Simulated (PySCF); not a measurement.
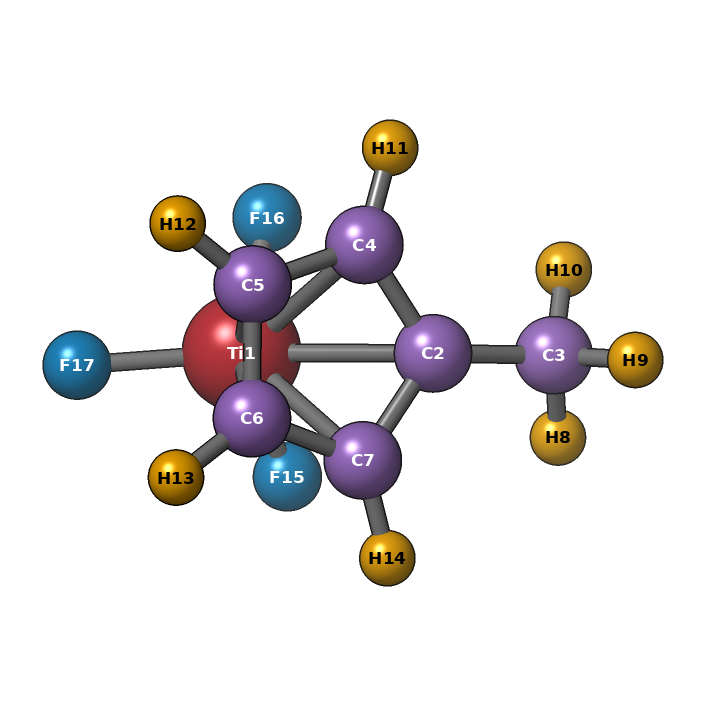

The species is neutral and a spin singlet. The computed structure is the end point of a PBE0-D3(BJ)/def2-SVP optimisation. No frequency run is at hand to confirm it as a minimum. Level of theory: delta-SCF UKS SCAN, pcX-2 on the ionised atom (unc-x2c-TZVPall on a metal), pcseg-1 elsewhere, spin-free X2C (PySCF 2.14.0).

Give the core-electron binding energies (to vacuum; p and d levels without spin–orbit splitting) of Ti1 2p, C2 1s, C3 1s, C4 1s, C5 1s, F15 1s.

| atom | level | binding energy (eV) |
| --- | --- | --- |
| Ti1 | 2p | 465.5 |
| C2 | 1s | 291.1 |
| C3 | 1s | 291.3 |
| C4 | 1s | 290.9 |
| C5 | 1s | 291.0 |
| F15 | 1s | 691.0 |

Cost: the PySCF run behind this (17 atoms in its input) took 70 s of wall time on 2 threads of AMD EPYC 7R43, with a peak memory of 1.2 GiB. The host was shared with other jobs.
